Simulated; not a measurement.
## Simulated STM of Rh(110)-(1x3) missing row

Wanted: filled- and empty-state images of Rh(110)-(1x3) missing row.

Main program and level: unnamed code; plane-wave DFT, LDA, built-in PAW, in the first sound run; inputs show where later runs differ.

## 1. Starting point

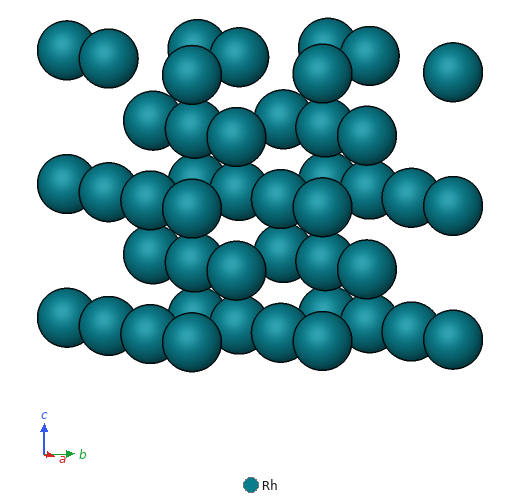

The cell as given, from the side, with the c axis up (rhodium blue). 1×2×1 cells are drawn. Some periodic images of atoms are drawn too.

The cell holds 14 atoms: 14 Rh. Cell: a = 11.400 Å, b = 2.687 Å, c = 22.374 Å, α = 90.0°, β = 90.0°, γ = 90.0°. Vacuum lies along c.

## 2. Relaxing the slab

The structure is relaxed first, because levels and dipoles at a surface follow the positions of the outer atoms.

input.yaml

```yaml
crystal:
  lattice:
    - [11.4, 0.0, 0.0]
    - [0.0, 2.6870057685, 0.0]
    - [0.0, 0.0, 22.374011537]
  atoms:
    - { symbol: Rh, position: [0.0, 0.0, 0.3799050513] }
    - { symbol: Rh, position: [0.33333333, 0.0, 0.3799050513] }
    - { symbol: Rh, position: [0.66666667, 0.0, 0.3799050513] }
    - { symbol: Rh, position: [0.16666667, 0.5, 0.4399525256] }
    - { symbol: Rh, position: [0.5, 0.5, 0.4399525256] }
    - { symbol: Rh, position: [0.83333333, 0.5, 0.4399525256] }
    - { symbol: Rh, position: [0.0, 0.0, 0.5] }
    - { symbol: Rh, position: [0.33333333, 0.0, 0.5] }
    - { symbol: Rh, position: [0.66666667, 0.0, 0.5] }
    - { symbol: Rh, position: [0.16666667, 0.5, 0.5600474744] }
    - { symbol: Rh, position: [0.5, 0.5, 0.5600474744] }
    - { symbol: Rh, position: [0.83333333, 0.5, 0.5600474744] }
    - { symbol: Rh, position: [0.0, 0.0, 0.6200949487] }
    - { symbol: Rh, position: [0.33333333, 0.0, 0.6200949487] }
kpoints:
  mp_grid: { grid: [3, 10, 1] }
hamiltonian:
  xc: lda
scf:
  occupations: { method: fermi_dirac, width: 0.1 }
  convergence: { dr2_threshold: 1.0e-08 }
efield:
  axis: 3
  dipole_correction: true
  ramp_position: 0.97
  ramp_width: 0.06
relax:
  f_tol: 0.015
  max_steps: 90
  constraints: [{ sites: [0, 1, 2, 3, 4, 5] }]
output:
  write_potential: true
  write_density: true
  volumetric_format: npy
```

Started as:

```console
dft run input.yaml --threads 4 --pin off --max-ram 6144MiB --backend cpu --events-out ev --progress --plain --runs-dir out
```

The runs that follow: images and spectra; the same run with other settings; varying the input. Settings of the main run: cutoff 420 eV, 6×22×1 k-mesh, Fermi-Dirac occupations, smearing width 0.05 eV, surface Rh(110)-(1x3) missing row, biases (-0.3, -1, -2, 0.3, 1, 2) V, heights (3, 4.5) Å.

Q: Predict the filled states, sample bias -1 V, setpoint the mean density at 4.5 Å; and filled states, sample bias -2 V, setpoint the mean density at 4.5 Å.

The bright spots lie over Rh or, by bias and height, over a site between the upper atoms in the filled states and over Rh in the empty states, with corrugations from 0.99 to 1.5 Å. Between 3 and 5 Å the density falls as exp(−2κz) with κ from 1.10 to 1.32 Å⁻¹, so the current drops by a factor of 9.0 to 14 per ångström. The Tersoff-Hamann model takes an s-wave tip and leaves out forces between tip and sample.

```
work function                                                         : 5.11 eV
filled states, sample bias -0.3 V, setpoint the mean density at 3 Å   : corrugation 1.3 Å, highest over Rh
filled states, sample bias -0.3 V, setpoint the mean density at 4.5 Å : corrugation 1.0 Å, highest over Rh
filled states, sample bias -1 V, setpoint the mean density at 3 Å     : corrugation 1.4 Å, highest over Rh
filled states, sample bias -1 V, setpoint the mean density at 4.5 Å   : corrugation 0.99 Å, highest over Rh
filled states, sample bias -2 V, setpoint the mean density at 3 Å     : corrugation 1.4 Å, highest over Rh
filled states, sample bias -2 V, setpoint the mean density at 4.5 Å   : corrugation 0.99 Å, highest 1.4 Å off the nearest upper atom (Rh)
empty states, sample bias +0.3 V, setpoint the mean density at 3 Å    : corrugation 1.4 Å, highest over Rh
empty states, sample bias +0.3 V, setpoint the mean density at 4.5 Å  : corrugation 1.1 Å, highest over Rh
empty states, sample bias +1 V, setpoint the mean density at 4.5 Å    : corrugation 1.4 Å, highest over Rh
empty states, sample bias +2 V, setpoint the mean density at 3 Å      : corrugation 1.5 Å, highest over Rh
empty states, sample bias +2 V, setpoint the mean density at 4.5 Å    : corrugation 1.0 Å, highest over Rh
```

The in-plane cell was held at the value typed in, not relaxed. Spin-orbit coupling is left out, which matters for the bands of elements this heavy.

Wall times in the study that this comes from, which may hold more runs than are used here (LDA, Rh, 14 atoms, cutoff 420 eV), all on 4 threads of Arm Neoverse V1, shared host:

| run | k-mesh | wall time |
| --- | --- | --- |
| relaxation of atoms | 3×10×1 | 3.1 min |
| SCF and DOS | 6×22×1 | 6.6 min |
| SCF (altered settings) | 2×6×1 | 47 s |

[Logs are printed without paths, hosts, clocks, repeated set-up lines and the standing remarks that a program may print on its own settings, such as how far it seeks lower states.]

[Hosts, paths, dates, database ids (printed as entryN), source tags and the programs' standing remarks are cut or masked in the printed files.]
